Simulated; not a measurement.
# Molecular dynamics, with input and output: Al₂NH₃F (charge −1) (part 1 of 4)

System: Al₂NH₃F, charge −1.
Method: RKS r2SCAN/def2-SVP.

It belongs to a series of runs on one base structure; here: dynamics from the highest image of the converged band. Figures and captions count atoms from 1; the log counts them from 0 in places.

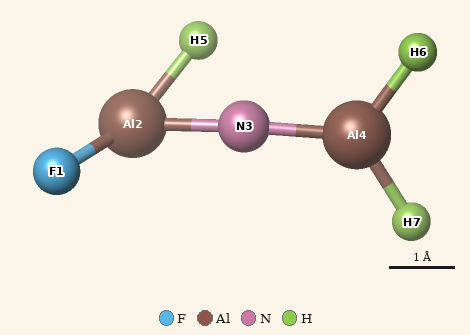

Fig. 1: The input geometry (ball-and-stick view, seen on its broad side; atoms are numbered from 1 in the order of the input). Sticks mark near contacts. Bond lengths as drawn: Al–F 1.71 Å, Al–H 1.62 to 1.66 Å and Al–N 1.76 to 1.77 Å.

### Input
```yaml
crystal:
  periodic: [false, false, false]
  atoms:
    - { symbol: F, position_ang: [-1.603541, -1.872939, -2.187409] }
    - { symbol: Al, position_ang: [-1.124839, -0.336568, -1.621425] }
    - { symbol: "N", position_ang: [-0.13962, -0.126524, -0.161884] }
    - { symbol: Al, position_ang: [1.020429, 0.293114, 1.088093] }
    - { symbol: H, position_ang: [-1.361401, 0.907204, -0.542613] }
    - { symbol: H, position_ang: [0.59057, 1.10892, 2.418548] }
    - { symbol: H, position_ang: [2.618401, 0.026792, 1.006679] }
total_charge: -1
basis:
  gaussian: { orbitals: def2-SVP }
hamiltonian:
  xc: r2scan
md:
  timestep: 0.5
  n_steps: 200
  ensemble: nve
  temperature: 300.0
  initial_velocities: maxwell_boltzmann
  seed: 7021
```

Run on 2 threads of Intel Xeon (Granite Rapids), 16 GiB of memory available, shared host.

Run as:
```bash
dft run input.yaml --threads 2 --pin off --max-ram 3072MiB --backend cpu --events-out ev --progress --plain --runs-dir out
```

### Log
```
Engine: dft, x86_64-unknown-linux-gnu
Functional definition: r2SCAN
  parameter k0 = 0.174
  parameter k1 = 0.065
  parameter a1 = 4.9479
  exchange = r2scan_x(k0 = k0, k1 = k1, a1 = a1)
  correlation = r2scan_c
880 factors; their error is unknown
mean field evaluation 1: about -17431.7341 eV, gradient 5.7e1 eV
mean field evaluation 2: about -17351.8154 eV, gradient 1.4e2 eV
mean field evaluation 4: about -17439.9932 eV, gradient 1.1e1 eV
mean field evaluation 8: about -17440.3496 eV, gradient 1.8e-1 eV
mean field evaluation 16: about -17440.3048 eV, gradient 8.1e-5 eV
mean field -17440.30484515 eV, -640.9193815959 hartree, gradient 2.6e-5 eV, S^2 0.000000; 0 other end points of the search recorded, 0 dependent functions left out
the calculation of the forces begins
reference -17440.30485885 eV, -640.9193820997 hartree; 23, 23 occupied and 56, 56 virtual orbitals, 880 factors
md step     0: t =     0.00 fs  T =   300.0 K  F+E_penalty+E_count = -17440.30484515 eV  E_kin = 0.193890 eV  conserved = -17440.11095515 eV  (28 SCF iters)
these checks for a lower state are left out or cut short: starts, cluster_reference, orbital_swaps, neighbouring_geometries, increment
880 factors; their error is unknown
mean field -17440.30385234 eV, -640.9193451108 hartree, gradient 7.9e-6 eV, S^2 0.000000; 0 other end points of the search recorded, 0 dependent functions left out
the calculation of the forces begins
reference -17440.30386605 eV, -640.9193456149 hartree; 23, 23 occupied and 56, 56 virtual orbitals, 880 factors
md step     1: t =     0.50 fs  T =   298.5 K  F+E_penalty+E_count = -17440.30385234 eV  E_kin = 0.192906 eV  conserved = -17440.11094600 eV  (32 SCF iters)
[... from here on the SCF iterations and repeated set-up lines of each step are left out, up to the last step ...]
md step     2: t =     1.00 fs  T =   294.1 K  F+E_penalty+E_count = -17440.30102944 eV  E_kin = 0.190101 eV  conserved = -17440.11092831 eV  (32 SCF iters)
md step     3: t =     1.50 fs  T =   287.4 K  F+E_penalty+E_count = -17440.29664381 eV  E_kin = 0.185740 eV  conserved = -17440.11090380 eV  (32 SCF iters)
md step     4: t =     2.00 fs  T =   278.8 K  F+E_penalty+E_count = -17440.29107363 eV  E_kin = 0.180199 eV  conserved = -17440.11087448 eV  (32 SCF iters)
md step     5: t =     2.50 fs  T =   269.1 K  F+E_penalty+E_count = -17440.28477593 eV  E_kin = 0.173933 eV  conserved = -17440.11084250 eV  (32 SCF iters)
md step     6: t =     3.00 fs  T =   259.1 K  F+E_penalty+E_count = -17440.27825251 eV  E_kin = 0.167443 eV  conserved = -17440.11080992 eV  (32 SCF iters)
md step     7: t =     3.50 fs  T =   249.5 K  F+E_penalty+E_count = -17440.27201701 eV  E_kin = 0.161238 eV  conserved = -17440.11077851 eV  (31 SCF iters)
md step     8: t =     4.00 fs  T =   241.1 K  F+E_penalty+E_count = -17440.26656597 eV  E_kin = 0.155817 eV  conserved = -17440.11074938 eV  (31 SCF iters)
md step     9: t =     4.50 fs  T =   234.6 K  F+E_penalty+E_count = -17440.26235789 eV  E_kin = 0.151634 eV  conserved = -17440.11072382 eV  (31 SCF iters)
md step    10: t =     5.00 fs  T =   230.7 K  F+E_penalty+E_count = -17440.25979838 eV  E_kin = 0.149097 eV  conserved = -17440.11070145 eV  (31 SCF iters)
md step    11: t =     5.50 fs  T =   229.9 K  F+E_penalty+E_count = -17440.25923941 eV  E_kin = 0.148557 eV  conserved = -17440.11068220 eV  (32 SCF iters)
md step    12: t =     6.00 fs  T =   232.6 K  F+E_penalty+E_count = -17440.26098668 eV  E_kin = 0.150322 eV  conserved = -17440.11066441 eV  (31 SCF iters)
md step    13: t =     6.50 fs  T =   239.3 K  F+E_penalty+E_count = -17440.26532252 eV  E_kin = 0.154677 eV  conserved = -17440.11064582 eV  (31 SCF iters)
md step    14: t =     7.00 fs  T =   250.5 K  F+E_penalty+E_count = -17440.27254114 eV  E_kin = 0.161918 eV  conserved = -17440.11062324 eV  (31 SCF iters)
md step    15: t =     7.50 fs  T =   266.8 K  F+E_penalty+E_count = -17440.28299892 eV  E_kin = 0.172406 eV  conserved = -17440.11059245 eV  (31 SCF iters)
md step    16: t =     8.00 fs  T =   288.8 K  F+E_penalty+E_count = -17440.29718092 eV  E_kin = 0.186633 eV  conserved = -17440.11054814 eV  (31 SCF iters)
md step    17: t =     8.50 fs  T =   317.7 K  F+E_penalty+E_count = -17440.31578524 eV  E_kin = 0.205302 eV  conserved = -17440.11048374 eV  (28 SCF iters)
md step    18: t =     9.00 fs  T =   355.0 K  F+E_penalty+E_count = -17440.33982668 eV  E_kin = 0.229435 eV  conserved = -17440.11039161 eV  (31 SCF iters)
md step    19: t =     9.50 fs  T =   403.1 K  F+E_penalty+E_count = -17440.37075876 eV  E_kin = 0.260495 eV  conserved = -17440.11026355 eV  (31 SCF iters)
md step    20: t =    10.00 fs  T =   465.0 K  F+E_penalty+E_count = -17440.41060748 eV  E_kin = 0.300515 eV  conserved = -17440.11009222 eV  (31 SCF iters)
md step    21: t =    10.50 fs  T =   545.0 K  F+E_penalty+E_count = -17440.46209548 eV  E_kin = 0.352220 eV  conserved = -17440.10987550 eV  (30 SCF iters)
md step    22: t =    11.00 fs  T =   648.4 K  F+E_penalty+E_count = -17440.52869534 eV  E_kin = 0.419069 eV  conserved = -17440.10962607 eV  (31 SCF iters)
md step    23: t =    11.50 fs  T =   781.5 K  F+E_penalty+E_count = -17440.61447570 eV  E_kin = 0.505083 eV  conserved = -17440.10939260 eV  (31 SCF iters)
md step    24: t =    12.00 fs  T =   950.3 K  F+E_penalty+E_count = -17440.72345182 eV  E_kin = 0.614156 eV  conserved = -17440.10929576 eV  (31 SCF iters)
md step    25: t =    12.50 fs  T =  1157.9 K  F+E_penalty+E_count = -17440.85791186 eV  E_kin = 0.748321 eV  conserved = -17440.10959115 eV  (32 SCF iters)
md step    26: t =    13.00 fs  T =  1399.0 K  F+E_penalty+E_count = -17441.01489955 eV  E_kin = 0.904172 eV  conserved = -17440.11072743 eV  (32 SCF iters)
md step    27: t =    13.50 fs  T =  1650.8 K  F+E_penalty+E_count = -17441.18018148 eV  E_kin = 1.066888 eV  conserved = -17440.11329388 eV  (32 SCF iters)
md step    28: t =    14.00 fs  T =  1862.0 K  F+E_penalty+E_count = -17441.32093161 eV  E_kin = 1.203389 eV  conserved = -17440.11754272 eV  (31 SCF iters)
md step    29: t =    14.50 fs  T =  1953.8 K  F+E_penalty+E_count = -17441.38480829 eV  E_kin = 1.262769 eV  conserved = -17440.12203882 eV  (31 SCF iters)
md step    30: t =    15.00 fs  T =  1860.6 K  F+E_penalty+E_count = -17441.32460443 eV  E_kin = 1.202536 eV  conserved = -17440.12206836 eV  (31 SCF iters)
md step    31: t =    15.50 fs  T =  1627.7 K  F+E_penalty+E_count = -17441.16475997 eV  E_kin = 1.051968 eV  conserved = -17440.11279235 eV  (31 SCF iters)
md step    32: t =    16.00 fs  T =  1474.0 K  F+E_penalty+E_count = -17441.05371026 eV  E_kin = 0.952616 eV  conserved = -17440.10109378 eV  (30 SCF iters)
md step    33: t =    16.50 fs  T =  1625.8 K  F+E_penalty+E_count = -17441.15419844 eV  E_kin = 1.050780 eV  conserved = -17440.10341847 eV  (30 SCF iters)
md step    34: t =    17.00 fs  T =  2035.8 K  F+E_penalty+E_count = -17441.43285595 eV  E_kin = 1.315741 eV  conserved = -17440.11711496 eV  (30 SCF iters)
md step    35: t =    17.50 fs  T =  2427.7 K  F+E_penalty+E_count = -17441.69445965 eV  E_kin = 1.569044 eV  conserved = -17440.12541599 eV  (30 SCF iters)
md step    36: t =    18.00 fs  T =  2596.2 K  F+E_penalty+E_count = -17441.80230055 eV  E_kin = 1.677898 eV  conserved = -17440.12440275 eV  (29 SCF iters)
md step    37: t =    18.50 fs  T =  2522.7 K  F+E_penalty+E_count = -17441.75001324 eV  E_kin = 1.630422 eV  conserved = -17440.11959136 eV  (31 SCF iters)
md step    38: t =    19.00 fs  T =  2290.3 K  F+E_penalty+E_count = -17441.59537975 eV  E_kin = 1.480243 eV  conserved = -17440.11513689 eV  (31 SCF iters)
md step    39: t =    19.50 fs  T =  1991.0 K  F+E_penalty+E_count = -17441.39893160 eV  E_kin = 1.286757 eV  conserved = -17440.11217474 eV  (31 SCF iters)
md step    40: t =    20.00 fs  T =  1690.6 K  F+E_penalty+E_count = -17441.20311659 eV  E_kin = 1.092623 eV  conserved = -17440.11049367 eV  (31 SCF iters)
md step    41: t =    20.50 fs  T =  1428.4 K  F+E_penalty+E_count = -17441.03283831 eV  E_kin = 0.923204 eV  conserved = -17440.10963394 eV  (31 SCF iters)
md step    42: t =    21.00 fs  T =  1225.4 K  F+E_penalty+E_count = -17440.90117862 eV  E_kin = 0.791946 eV  conserved = -17440.10923283 eV  (32 SCF iters)
md step    43: t =    21.50 fs  T =  1091.3 K  F+E_penalty+E_count = -17440.81439606 eV  E_kin = 0.705327 eV  conserved = -17440.10906921 eV  (31 SCF iters)
md step    44: t =    22.00 fs  T =  1030.6 K  F+E_penalty+E_count = -17440.77510736 eV  E_kin = 0.666075 eV  conserved = -17440.10903210 eV  (31 SCF iters)
md step    45: t =    22.50 fs  T =  1044.1 K  F+E_penalty+E_count = -17440.78391265 eV  E_kin = 0.674819 eV  conserved = -17440.10909327 eV  (31 SCF iters)
md step    46: t =    23.00 fs  T =  1130.3 K  F+E_penalty+E_count = -17440.83981373 eV  E_kin = 0.730516 eV  conserved = -17440.10929798 eV  (31 SCF iters)
md step    47: t =    23.50 fs  T =  1283.9 K  F+E_penalty+E_count = -17440.93955348 eV  E_kin = 0.829777 eV  conserved = -17440.10977638 eV  (30 SCF iters)
md step    48: t =    24.00 fs  T =  1493.0 K  F+E_penalty+E_count = -17441.07572197 eV  E_kin = 0.964943 eV  conserved = -17440.11077852 eV  (31 SCF iters)
md step    49: t =    24.50 fs  T =  1733.7 K  F+E_penalty+E_count = -17441.23320892 eV  E_kin = 1.120491 eV  conserved = -17440.11271810 eV  (31 SCF iters)
md step    50: t =    25.00 fs  T =  1961.2 K  F+E_penalty+E_count = -17441.38363551 eV  E_kin = 1.267500 eV  conserved = -17440.11613548 eV  (31 SCF iters)
md step    51: t =    25.50 fs  T =  2100.8 K  F+E_penalty+E_count = -17441.47902487 eV  E_kin = 1.357764 eV  conserved = -17440.12126074 eV  (31 SCF iters)
md step    52: t =    26.00 fs  T =  2051.7 K  F+E_penalty+E_count = -17441.45250575 eV  E_kin = 1.325992 eV  conserved = -17440.12651340 eV  (30 SCF iters)
md step    53: t =    26.50 fs  T =  1736.4 K  F+E_penalty+E_count = -17441.24842281 eV  E_kin = 1.122231 eV  conserved = -17440.12619180 eV  (30 SCF iters)
md step    54: t =    27.00 fs  T =  1228.0 K  F+E_penalty+E_count = -17440.90716119 eV  E_kin = 0.793675 eV  conserved = -17440.11348640 eV  (30 SCF iters)
md step    55: t =    27.50 fs  T =   842.2 K  F+E_penalty+E_count = -17440.64115664 eV  E_kin = 0.544287 eV  conserved = -17440.09686965 eV  (28 SCF iters)
md step    56: t =    28.00 fs  T =   913.2 K  F+E_penalty+E_count = -17440.68975793 eV  E_kin = 0.590229 eV  conserved = -17440.09952885 eV  (30 SCF iters)
md step    57: t =    28.50 fs  T =  1389.3 K  F+E_penalty+E_count = -17441.01553509 eV  E_kin = 0.897913 eV  conserved = -17440.11762218 eV  (30 SCF iters)
md step    58: t =    29.00 fs  T =  1895.5 K  F+E_penalty+E_count = -17441.35297667 eV  E_kin = 1.225030 eV  conserved = -17440.12794717 eV  (30 SCF iters)
md step    59: t =    29.50 fs  T =  2156.5 K  F+E_penalty+E_count = -17441.52013956 eV  E_kin = 1.393726 eV  conserved = -17440.12641384 eV  (30 SCF iters)
md step    60: t =    30.00 fs  T =  2143.9 K  F+E_penalty+E_count = -17441.50624095 eV  E_kin = 1.385597 eV  conserved = -17440.12064424 eV  (31 SCF iters)
md step    61: t =    30.50 fs  T =  1953.4 K  F+E_penalty+E_count = -17441.37806309 eV  E_kin = 1.262502 eV  conserved = -17440.11556092 eV  (31 SCF iters)
md step    62: t =    31.00 fs  T =  1689.1 K  F+E_penalty+E_count = -17441.20393422 eV  E_kin = 1.091668 eV  conserved = -17440.11226599 eV  (31 SCF iters)
md step    63: t =    31.50 fs  T =  1424.3 K  F+E_penalty+E_count = -17441.03096675 eV  E_kin = 0.920557 eV  conserved = -17440.11040950 eV  (31 SCF iters)
md step    64: t =    32.00 fs  T =  1202.7 K  F+E_penalty+E_count = -17440.88674640 eV  E_kin = 0.777298 eV  conserved = -17440.10944862 eV  (32 SCF iters)
md step    65: t =    32.50 fs  T =  1047.5 K  F+E_penalty+E_count = -17440.78600088 eV  E_kin = 0.677016 eV  conserved = -17440.10898449 eV  (32 SCF iters)
md step    66: t =    33.00 fs  T =   970.6 K  F+E_penalty+E_count = -17440.73605553 eV  E_kin = 0.627274 eV  conserved = -17440.10878140 eV  (33 SCF iters)
md step    67: t =    33.50 fs  T =   977.1 K  F+E_penalty+E_count = -17440.74019970 eV  E_kin = 0.631473 eV  conserved = -17440.10872707 eV  (32 SCF iters)
md step    68: t =    34.00 fs  T =  1068.4 K  F+E_penalty+E_count = -17440.79931499 eV  E_kin = 0.690508 eV  conserved = -17440.10880742 eV  (31 SCF iters)
md step    69: t =    34.50 fs  T =  1242.4 K  F+E_penalty+E_count = -17440.91206709 eV  E_kin = 0.802958 eV  conserved = -17440.10910896 eV  (31 SCF iters)
md step    70: t =    35.00 fs  T =  1491.2 K  F+E_penalty+E_count = -17441.07361500 eV  E_kin = 0.963762 eV  conserved = -17440.10985280 eV  (31 SCF iters)
md step    71: t =    35.50 fs  T =  1796.3 K  F+E_penalty+E_count = -17441.27238753 eV  E_kin = 1.160933 eV  conserved = -17440.11145499 eV  (31 SCF iters)
md step    72: t =    36.00 fs  T =  2119.3 K  F+E_penalty+E_count = -17441.48423730 eV  E_kin = 1.369684 eV  conserved = -17440.11455373 eV  (31 SCF iters)
md step    73: t =    36.50 fs  T =  2389.6 K  F+E_penalty+E_count = -17441.66412779 eV  E_kin = 1.544373 eV  conserved = -17440.11975512 eV  (29 SCF iters)
md step    74: t =    37.00 fs  T =  2497.3 K  F+E_penalty+E_count = -17441.74043134 eV  E_kin = 1.614027 eV  conserved = -17440.12640397 eV  (28 SCF iters)
md step    75: t =    37.50 fs  T =  2323.5 K  F+E_penalty+E_count = -17441.63144253 eV  E_kin = 1.501676 eV  conserved = -17440.12976636 eV  (30 SCF iters)
md step    76: t =    38.00 fs  T =  1856.5 K  F+E_penalty+E_count = -17441.32061755 eV  E_kin = 1.199871 eV  conserved = -17440.12074676 eV  (28 SCF iters)
md step    77: t =    38.50 fs  T =  1349.2 K  F+E_penalty+E_count = -17440.97282149 eV  E_kin = 0.871976 eV  conserved = -17440.10084552 eV  (30 SCF iters)
md step    78: t =    39.00 fs  T =  1209.9 K  F+E_penalty+E_count = -17440.87772574 eV  E_kin = 0.781929 eV  conserved = -17440.09579706 eV  (30 SCF iters)
md step    79: t =    39.50 fs  T =  1533.1 K  F+E_penalty+E_count = -17441.10445737 eV  E_kin = 0.990870 eV  conserved = -17440.11358698 eV  (29 SCF iters)
md step    80: t =    40.00 fs  T =  1972.8 K  F+E_penalty+E_count = -17441.40282673 eV  E_kin = 1.275047 eV  conserved = -17440.12778018 eV  (29 SCF iters)
md step    81: t =    40.50 fs  T =  2187.7 K  F+E_penalty+E_count = -17441.54159490 eV  E_kin = 1.413931 eV  conserved = -17440.12766363 eV  (30 SCF iters)
md step    82: t =    41.00 fs  T =  2110.6 K  F+E_penalty+E_count = -17441.48537248 eV  E_kin = 1.364075 eV  conserved = -17440.12129778 eV  (30 SCF iters)
md step    83: t =    41.50 fs  T =  1841.6 K  F+E_penalty+E_count = -17441.30563569 eV  E_kin = 1.190238 eV  conserved = -17440.11539720 eV  (31 SCF iters)
md step    84: t =    42.00 fs  T =  1500.2 K  F+E_penalty+E_count = -17441.08124058 eV  E_kin = 0.969566 eV  conserved = -17440.11167489 eV  (31 SCF iters)
md step    85: t =    42.50 fs  T =  1169.2 K  F+E_penalty+E_count = -17440.86540459 eV  E_kin = 0.755676 eV  conserved = -17440.10972873 eV  (31 SCF iters)
md step    86: t =    43.00 fs  T =   894.8 K  F+E_penalty+E_count = -17440.68715658 eV  E_kin = 0.578309 eV  conserved = -17440.10884752 eV  (29 SCF iters)
md step    87: t =    43.50 fs  T =   698.8 K  F+E_penalty+E_count = -17440.56015188 eV  E_kin = 0.451641 eV  conserved = -17440.10851053 eV  (30 SCF iters)
md step    88: t =    44.00 fs  T =   590.2 K  F+E_penalty+E_count = -17440.48985413 eV  E_kin = 0.381432 eV  conserved = -17440.10842178 eV  (31 SCF iters)
md step    89: t =    44.50 fs  T =   571.5 K  F+E_penalty+E_count = -17440.47780040 eV  E_kin = 0.369347 eV  conserved = -17440.10845293 eV  (31 SCF iters)
md step    90: t =    45.00 fs  T =   641.9 K  F+E_penalty+E_count = -17440.52349065 eV  E_kin = 0.414886 eV  conserved = -17440.10860488 eV  (31 SCF iters)
md step    91: t =    45.50 fs  T =   797.4 K  F+E_penalty+E_count = -17440.62437570 eV  E_kin = 0.515366 eV  conserved = -17440.10901000 eV  (31 SCF iters)
md step    92: t =    46.00 fs  T =  1027.3 K  F+E_penalty+E_count = -17440.77391922 eV  E_kin = 0.663944 eV  conserved = -17440.10997483 eV  (31 SCF iters)
md step    93: t =    46.50 fs  T =  1307.7 K  F+E_penalty+E_count = -17440.95720705 eV  E_kin = 0.845165 eV  conserved = -17440.11204190 eV  (28 SCF iters)
md step    94: t =    47.00 fs  T =  1589.9 K  F+E_penalty+E_count = -17441.14352506 eV  E_kin = 1.027569 eV  conserved = -17440.11595579 eV  (30 SCF iters)
md step    95: t =    47.50 fs  T =  1787.5 K  F+E_penalty+E_count = -17441.27733765 eV  E_kin = 1.155229 eV  conserved = -17440.12210831 eV  (30 SCF iters)
md step    96: t =    48.00 fs  T =  1778.0 K  F+E_penalty+E_count = -17441.27768453 eV  E_kin = 1.149134 eV  conserved = -17440.12855014 eV  (30 SCF iters)
md step    97: t =    48.50 fs  T =  1466.5 K  F+E_penalty+E_count = -17441.07574476 eV  E_kin = 0.947807 eV  conserved = -17440.12793818 eV  (30 SCF iters)
md step    98: t =    49.00 fs  T =   945.8 K  F+E_penalty+E_count = -17440.72335651 eV  E_kin = 0.611243 eV  conserved = -17440.11211375 eV  (30 SCF iters)
md step    99: t =    49.50 fs  T =   596.4 K  F+E_penalty+E_count = -17440.47956541 eV  E_kin = 0.385436 eV  conserved = -17440.09412963 eV  (30 SCF iters)
md step   100: t =    50.00 fs  T =   770.1 K  F+E_penalty+E_count = -17440.59909441 eV  E_kin = 0.497704 eV  conserved = -17440.10139039 eV  (31 SCF iters)
md step   101: t =    50.50 fs  T =  1329.1 K  F+E_penalty+E_count = -17440.98127960 eV  E_kin = 0.859013 eV  conserved = -17440.12226673 eV  (30 SCF iters)
md step   102: t =    51.00 fs  T =  1833.0 K  F+E_penalty+E_count = -17441.31512626 eV  E_kin = 1.184649 eV  conserved = -17440.13047692 eV  (30 SCF iters)
md step   103: t =    51.50 fs  T =  2032.6 K  F+E_penalty+E_count = -17441.44001653 eV  E_kin = 1.313676 eV  conserved = -17440.12634036 eV  (30 SCF iters)
md step   104: t =    52.00 fs  T =  1952.0 K  F+E_penalty+E_count = -17441.38100945 eV  E_kin = 1.261572 eV  conserved = -17440.11943725 eV  (31 SCF iters)
md step   105: t =    52.50 fs  T =  1715.6 K  F+E_penalty+E_count = -17441.22302130 eV  E_kin = 1.108766 eV  conserved = -17440.11425539 eV  (31 SCF iters)
md step   106: t =    53.00 fs  T =  1432.9 K  F+E_penalty+E_count = -17441.03734256 eV  E_kin = 0.926097 eV  conserved = -17440.11124554 eV  (31 SCF iters)
```

The r2SCAN/def2-SVP dynamics run behind this (7 atoms in its input) took 3.4 min of wall time on 2 threads of Intel Xeon 6975P-C (Granite Rapids). The machine was shared, so the time is rough. The program was a development build.
